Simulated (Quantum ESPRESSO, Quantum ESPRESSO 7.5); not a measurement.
**BAs, zinc blende or diamond type, strained in the (001) plane, stepped through biaxial strain in the plane**

Aim: how the results for BAs, zinc blende or diamond type, strained in the (001) plane change with biaxial strain in the plane.

Program: Quantum ESPRESSO 7.5. Level of theory: plane-wave DFT, PBE, GBRV ultrasoft pseudopotentials. Results are calculated unless marked as measured.

## 1. Set-up

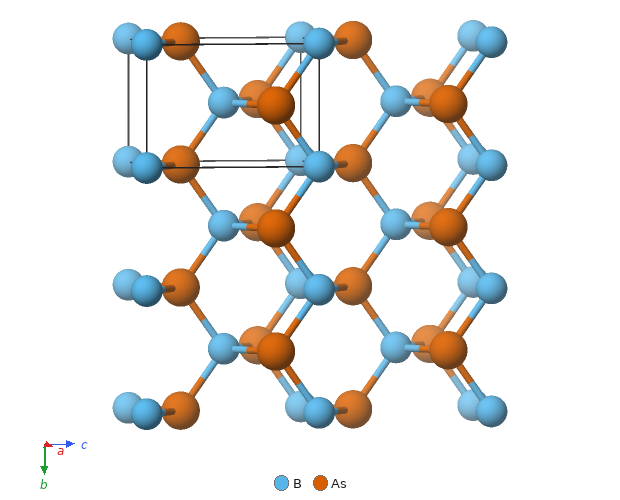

The starting structure, seen from the side, with the c axis across the page (boron blue, arsenic orange). 1×3×2 cells are drawn. Some periodic images of atoms are drawn too.

Set-up: The cubic cell is relaxed first; each member is held at its strain in the plane while the axis along [001] relaxes. pwcond (ikind = 0) gives the complex bands along [001] at three points across. Fixed occupations.

Members -2, -1, 0, 1 and 2 took the same steps and show in the table alone.

## 2. Variable-cell relaxation of the reference

The bulk crystal is relaxed in cell and atoms; the members are built on its lattice constants.

Contents of ref.vc.in:

```
&control
  prefix = 'ref.vc'
  outdir = './out'
  pseudo_dir = './pseudo'
  nstep = 40
  forc_conv_thr = 0.001
  calculation = 'vc-relax'
/
&system
  ibrav = 0
  nat = 4
  ntyp = 2
  ecutwfc = 50
  ecutrho = 250
  occupations = 'fixed'
/
&electrons
  conv_thr = 1e-10
  mixing_beta = 0.6
  electron_maxstep = 120
/
&ions
/
&cell
  press_conv_thr = 0.2
/
ATOMIC_SPECIES
  B   10.8100  b_pbe_v1.4.uspp.F.UPF
  As  74.9216  as_pbe_v1.uspp.F.UPF
CELL_PARAMETERS angstrom
  3.40825468531916 0.00000000000000 0.00000000000000
  0.00000000000000 3.40825468531916 0.00000000000000
  0.00000000000000 0.00000000000000 4.82000000000000
ATOMIC_POSITIONS crystal
  B   0.000000000000 0.000000000000 0.000000000000
  As  0.500000000000 0.000000000000 0.250000000000
  B   0.500000000000 0.500000000000 0.500000000000
  As  0.000000000000 0.500000000000 0.750000000000
K_POINTS automatic
  8 8 6 0 0 0
```

Run with:

```console
> OMP_NUM_THREADS=1 mpirun -n 4 pw.x -nk 4 -in ref.vc.in > ref.vc.out
```

Log:

```text
Program PWSCF v.7.5 starts
[citation notice left out]

     Parallel version (MPI & OpenMP), running on       4 processor cores
     Number of MPI processes:                 4
     Threads/MPI process:                     1

     MPI processes distributed on     1 nodes
[...]
Current dimensions of program PWSCF are:
     Max number of different atomic species (ntypx) = 10
     Max number of k-points (npk) =  40000
     Max angular momentum in pseudopotentials (lmaxx) =  4
     Found identity + ( -0.5000 -0.5000 -0.5000) symmetry
     This is a supercell, fractional translations are disabled
     Message from routine setup:
     using ibrav=0 with symmetry is DISCOURAGED, use correct ibrav instead

     K-points division:     npool     =       4
     Subspace diagonalization in iterative solution of the eigenvalue problem:
     a serial algorithm will be used

     G-vector sticks info
     --------------------
     sticks:   dense  smooth     PW     G-vecs:    dense   smooth      PW
     Sum         829     665    197                25265    18169    3043

     Using Slab Decomposition

     bravais-lattice index     =            0
     lattice parameter (alat)  =       6.4407  a.u.
     unit-cell volume          =     377.8398 (a.u.)^3
     number of atoms/cell      =            4
     number of atomic types    =            2
     number of electrons       =        16.00
     number of Kohn-Sham states=            8
     kinetic-energy cutoff     =      50.0000  Ry
     charge density cutoff     =     250.0000  Ry
     scf convergence threshold =      1.0E-10
     mixing beta               =       0.6000
     number of iterations used =            8  plain     mixing
     energy convergence thresh.=      1.0E-04
     force convergence thresh. =      1.0E-03
     press convergence thresh. =      2.0E-01
     Exchange-correlation= SLA  PW   PBE  PBE
                           (   1   4   3   4   0   0   0)
     nstep                     =           40

     celldm(1)=   6.440668  celldm(2)=   0.000000  celldm(3)=   0.000000
     celldm(4)=   0.000000  celldm(5)=   0.000000  celldm(6)=   0.000000

     crystal axes: (cart. coord. in units of alat)
               a(1) = (   1.000000   0.000000   0.000000 )
               a(2) = (   0.000000   1.000000   0.000000 )
               a(3) = (   0.000000   0.000000   1.414214 )

     reciprocal axes: (cart. coord. in units 2 pi/alat)
               b(1) = (  1.000000  0.000000  0.000000 )
               b(2) = (  0.000000  1.000000  0.000000 )
               b(3) = (  0.000000  0.000000  0.707107 )

     PseudoPot. # 1 for B  read from file:
     ./pseudo/b_pbe_v1.4.uspp.F.UPF
     Pseudo is Ultrasoft + core correction, Zval =  3.0
     Generated by new atomic code, or converted to UPF format
     Using radial grid of  781 points,  4 beta functions with:
                l(1) =   0
                l(2) =   0
                l(3) =   1
                l(4) =   1
     Q(r) pseudized with  8 coefficients,  rinner =    1.100   1.100   1.100

     PseudoPot. # 2 for As read from file:
     ./pseudo/as_pbe_v1.uspp.F.UPF
     Pseudo is Ultrasoft + core correction, Zval =  5.0
     Generated by new atomic code, or converted to UPF format
     Using radial grid of  875 points,  6 beta functions with:
                l(1) =   0
                l(2) =   0
                l(3) =   1
                l(4) =   1
                l(5) =   2
                l(6) =   2
     Q(r) pseudized with  8 coefficients,  rinner =    1.300   1.300   1.300
                                                       1.300   1.300

     atomic species   valence    mass     pseudopotential
     B                 3.00    10.81000     B ( 1.00)
     As                5.00    74.92160     As( 1.00)

      8 Sym. Ops. (no inversion) found

   Cartesian axes

     site n.     atom                  positions (alat units)
         1        B      tau(   1) = (   0.0000000   0.0000000   0.0000000  )
         2        As     tau(   2) = (   0.5000000   0.0000000   0.3535534  )
         3        B      tau(   3) = (   0.5000000   0.5000000   0.7071068  )
         4        As     tau(   4) = (   0.0000000   0.5000000   1.0606602  )

     number of k points=    60
                       cart. coord. in units 2pi/alat
        k(    1) = (   0.0000000   0.0000000   0.0000000), wk =   0.0052083
        k(    2) = (   0.0000000   0.0000000   0.1178511), wk =   0.0104167
        k(    3) = (   0.0000000   0.0000000   0.2357023), wk =   0.0104167
        k(    4) = (   0.0000000   0.0000000  -0.3535534), wk =   0.0052083
        k(    5) = (   0.0000000   0.1250000   0.0000000), wk =   0.0208333
        k(    6) = (   0.0000000   0.1250000   0.1178511), wk =   0.0416667
        k(    7) = (   0.0000000   0.1250000   0.2357023), wk =   0.0416667
        k(    8) = (   0.0000000   0.1250000  -0.3535534), wk =   0.0208333
        k(    9) = (   0.0000000   0.2500000   0.0000000), wk =   0.0208333
        k(   10) = (   0.0000000   0.2500000   0.1178511), wk =   0.0416667
[...]
k(   60) = (  -0.5000000  -0.5000000  -0.3535534), wk =   0.0052083

     Dense  grid:    25265 G-vectors     FFT dimensions: (  36,  36,  45)

     Smooth grid:    18169 G-vectors     FFT dimensions: (  30,  30,  45)

     Estimated max dynamical RAM per process >      46.02 MB

     Estimated total dynamical RAM >     165.57 MB

     Initial potential from superposition of free atoms

     starting charge      15.9989, renormalised to      16.0000
     Starting wfcs are   16 randomized atomic wfcs

     total cpu time spent up to now is        1.6 secs

     per-process dynamical memory:    29.4 Mb

     Self-consistent Calculation

     iteration #  1     ecut=    50.00 Ry     beta= 0.60
     Davidson diagonalization with overlap
     ethr =  1.00E-02,  avg # of iterations =  2.0

     total cpu time spent up to now is        2.1 secs

     total energy              =     -93.27534388 Ry
     estimated scf accuracy    <       0.26124486 Ry

     iteration #  2     ecut=    50.00 Ry     beta= 0.60
[...]
total energy              =     -93.33302279 Ry
     estimated scf accuracy    <       0.01767252 Ry

     iteration #  3     ecut=    50.00 Ry     beta= 0.60
[...]
total energy              =     -93.33346337 Ry
     estimated scf accuracy    <       0.00320140 Ry

     iteration #  4     ecut=    50.00 Ry     beta= 0.60
[...]
B                0.5000000000        0.5000000000        0.5000000000
As               0.0000000000        0.5000000000        0.7499996784
End final coordinates

[...]
Final scf calculation at the relaxed structure.
     The G-vectors are recalculated for the final unit cell
     Results may differ from those at the preceding step.

     G-vector sticks info
     --------------------
     sticks:   dense  smooth     PW     G-vecs:    dense   smooth      PW
     Sum         829     665    197                25265    18169    3043

     Using Slab Decomposition

     bravais-lattice index     =            0
     lattice parameter (alat)  =       6.4407  a.u.
     unit-cell volume          =     377.5440 (a.u.)^3
     number of atoms/cell      =            4
     number of atomic types    =            2
     number of electrons       =        16.00
     number of Kohn-Sham states=            8
     kinetic-energy cutoff     =      50.0000  Ry
     charge density cutoff     =     250.0000  Ry
     scf convergence threshold =      1.0E-12
     mixing beta               =       0.6000
     number of iterations used =            8  plain     mixing
     press convergence thresh. =      2.0E-01
     Exchange-correlation= SLA  PW   PBE  PBE
                           (   1   4   3   4   0   0   0)

     celldm(1)=   6.440668  celldm(2)=   0.000000  celldm(3)=   0.000000
     celldm(4)=   0.000000  celldm(5)=   0.000000  celldm(6)=   0.000000

     crystal axes: (cart. coord. in units of alat)
               a(1) = (   0.999786   0.000000   0.000000 )
               a(2) = (   0.000000   0.999786   0.000000 )
               a(3) = (   0.000000   0.000000   1.413712 )

     reciprocal axes: (cart. coord. in units 2 pi/alat)
               b(1) = (  1.000214  0.000000  0.000000 )
               b(2) = (  0.000000  1.000214  0.000000 )
               b(3) = (  0.000000  0.000000  0.707357 )

     PseudoPot. # 1 for B  read from file:
     ./pseudo/b_pbe_v1.4.uspp.F.UPF
     Pseudo is Ultrasoft + core correction, Zval =  3.0
     Generated by new atomic code, or converted to UPF format
     Using radial grid of  781 points,  4 beta functions with:
                l(1) =   0
                l(2) =   0
                l(3) =   1
                l(4) =   1
     Q(r) pseudized with  8 coefficients,  rinner =    1.100   1.100   1.100

     PseudoPot. # 2 for As read from file:
     ./pseudo/as_pbe_v1.uspp.F.UPF
     Pseudo is Ultrasoft + core correction, Zval =  5.0
     Generated by new atomic code, or converted to UPF format
     Using radial grid of  875 points,  6 beta functions with:
                l(1) =   0
                l(2) =   0
                l(3) =   1
                l(4) =   1
                l(5) =   2
                l(6) =   2
     Q(r) pseudized with  8 coefficients,  rinner =    1.300   1.300   1.300
                                                       1.300   1.300

     atomic species   valence    mass     pseudopotential
     B                 3.00    10.81000     B ( 1.00)
     As                5.00    74.92160     As( 1.00)

      8 Sym. Ops. (no inversion) found

   Cartesian axes

     site n.     atom                  positions (alat units)
         1        B      tau(   1) = (   0.0000000   0.0000000   0.0000000  )
         2        As     tau(   2) = (   0.4998928   0.0000000   0.3534285  )
         3        B      tau(   3) = (   0.4998928   0.4998928   0.7068562  )
         4        As     tau(   4) = (   0.0000000   0.4998928   1.0602838  )

     number of k points=    60
                       cart. coord. in units 2pi/alat
        k(    1) = (   0.0000000   0.0000000   0.0000000), wk =   0.0052083
        k(    2) = (   0.0000000   0.0000000   0.1178929), wk =   0.0104167
        k(    3) = (   0.0000000   0.0000000   0.2357858), wk =   0.0104167
        k(    4) = (   0.0000000   0.0000000  -0.3536787), wk =   0.0052083
        k(    5) = (   0.0000000   0.1250268   0.0000000), wk =   0.0208333
        k(    6) = (   0.0000000   0.1250268   0.1178929), wk =   0.0416667
        k(    7) = (   0.0000000   0.1250268   0.2357858), wk =   0.0416667
        k(    8) = (   0.0000000   0.1250268  -0.3536787), wk =   0.0208333
        k(    9) = (   0.0000000   0.2500536   0.0000000), wk =   0.0208333
        k(   10) = (   0.0000000   0.2500536   0.1178929), wk =   0.0416667
[...]
k(   60) = (  -0.5001072  -0.5001072  -0.3536787), wk =   0.0052083

     Dense  grid:    25265 G-vectors     FFT dimensions: (  36,  36,  45)

     Smooth grid:    18169 G-vectors     FFT dimensions: (  30,  30,  45)

     Estimated max dynamical RAM per process >      46.40 MB

     Estimated total dynamical RAM >     167.09 MB

     Initial potential from superposition of free atoms

     starting charge      15.9989, renormalised to      16.0000
     Starting wfcs are   16 randomized atomic wfcs

     total cpu time spent up to now is       27.3 secs

     per-process dynamical memory:    50.3 Mb

     Self-consistent Calculation

     iteration #  1     ecut=    50.00 Ry     beta= 0.60
     Davidson diagonalization with overlap
     ethr =  1.00E-06,  avg # of iterations =  9.9

     total cpu time spent up to now is       28.6 secs

     total energy              =     -93.26841516 Ry
     estimated scf accuracy    <       0.28117489 Ry

[...]
iteration # 17     ecut=    50.00 Ry     beta= 0.60
[...]
End of self-consistent calculation

          k = 0.0000 0.0000 0.0000 (  2277 PWs)   bands (ev):

    -6.8629  -2.8148  -0.0767   4.3348   4.3348   8.2985   8.2985   8.2998

          k = 0.0000 0.0000 0.1179 (  2265 PWs)   bands (ev):

    -6.7143  -3.4892   0.7819   4.4876   4.4876   7.5629   7.6965   7.6965

          k = 0.0000 0.0000 0.2358 (  2248 PWs)   bands (ev):

    -6.2723  -4.5855   2.4133   4.9405   4.9405   6.0041   6.6392   6.6392

          k = 0.0000 0.0000-0.3537 (  2236 PWs)   bands (ev):

    -5.5509  -5.5508   4.2169   4.2170   5.6736   5.6736   5.6737   5.6737

          k = 0.0000 0.1250 0.0000 (  2255 PWs)   bands (ev):

    -6.6960  -2.7842   0.0252   3.5285   4.4825   7.0658   7.5737   8.1887

          k = 0.0000 0.1250 0.1179 (  2259 PWs)   bands (ev):

    -6.5490  -3.4063   0.7585   3.7610   4.6313   6.0346   7.6689   7.8634

[...]
highest occupied level (ev):     8.2998

!    total energy              =     -93.33463628 Ry
     estimated scf accuracy    <          5.7E-13 Ry

     The total energy is the sum of the following terms:
     one-electron contribution =      12.78241006 Ry
     hartree contribution      =       2.54900184 Ry
     xc contribution           =     -69.14455132 Ry
     ewald contribution        =     -39.52149686 Ry

     convergence has been achieved in  17 iterations

     Forces acting on atoms (cartesian axes, Ry/au):

     atom    1 type  1   force =     0.00000000    0.00000000    0.00000000
     atom    2 type  2   force =     0.00000000    0.00000000    0.00000015
     atom    3 type  1   force =     0.00000000    0.00000000    0.00000000
     atom    4 type  2   force =     0.00000000    0.00000000   -0.00000015

     Total force =     0.000000     Total SCF correction =     0.000000

     Computing stress (Cartesian axis) and pressure

          total   stress  (Ry/bohr**3)                   (kbar)     P=        0.01
   0.00000038  -0.00000000   0.00000000            0.06       -0.00        0.00
  -0.00000000   0.00000038   0.00000000           -0.00        0.06        0.00
   0.00000000   0.00000000  -0.00000050            0.00        0.00       -0.07

[...]
=------------------------------------------------------------------------------=
   JOB DONE.
=------------------------------------------------------------------------------=
```

Run time: 40 s. Hardware: 4 MPI ranks of Intel Xeon Platinum 8259CL at 2.50GHz (Skylake/Cascade Lake), shared host; peak memory 0.36 GiB; 2.7 min of CPU time.

Little changed from the start: no atom moved by 0.005 Å and no cell edge by 0.1 %.

 The last row is no step: it is a fresh SCF in the final cell with a new plane-wave basis, +0 meV from the row before.

Read from the output:

| Property | Result |
| --- | --- |
| free energy | -1269.8824 eV |
| valence top, on the run's zero | 8.300 eV |

[end of part 1 of 6]

[Logs are printed without paths, hosts, clocks, repeated set-up lines and the standing remarks that a program may print on its own settings, such as how far it seeks lower states.]

[Hosts, paths, dates, database ids (printed as entryN), source tags and the programs' standing remarks are cut or masked in the printed files.]

[Maps of the electrostatic potential energy from the unnamed code leave out the sawtooth potential of an applied field or a dipole correction, so their vacuum need not be flat; planar profiles and work functions include it.]
